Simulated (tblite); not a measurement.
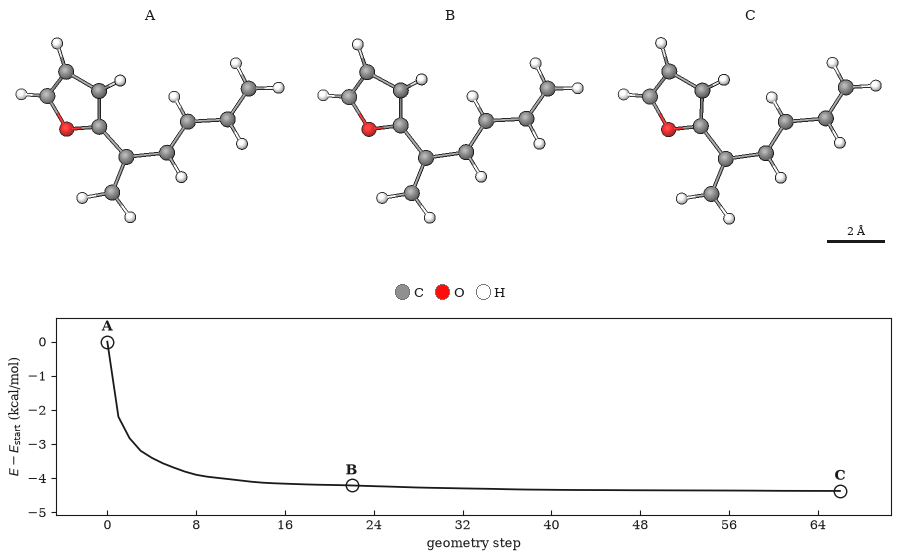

Frames of a relaxation of C10H10O, marked on the history of the run. A ball-and-stick model, seen face on.

Level of theory: GFN2-xTB geometry optimisation, gas phase (tblite). 

Question: What happens along the run?

Answer: Over 66 geometry steps the energy falls by 4.37 kcal/mol. The atom that moves furthest after the best rigid fit is an H atom (0.15 Å). By element the largest moves are H 0.15 Å, C 0.12 Å, O 0.09 Å. Near-neighbour distances that change, for instance: C–O 1.384 → 1.354 Å, C–C 1.401 → 1.372 Å, C–C 1.436 → 1.459 Å, C–H 1.104 → 1.081 Å. Among the angles between lasting bonds that change: C–C–C 126.3° → 119.5°, C–C–O 123.9° → 118.6°, C–C–C 115.9° → 119.8°. From step 0 to 22: an H atom moves most (0.09 Å), energy −4.21 kcal/mol. From step 22 to 66: an H atom moves most (0.14 Å), energy −0.16 kcal/mol.
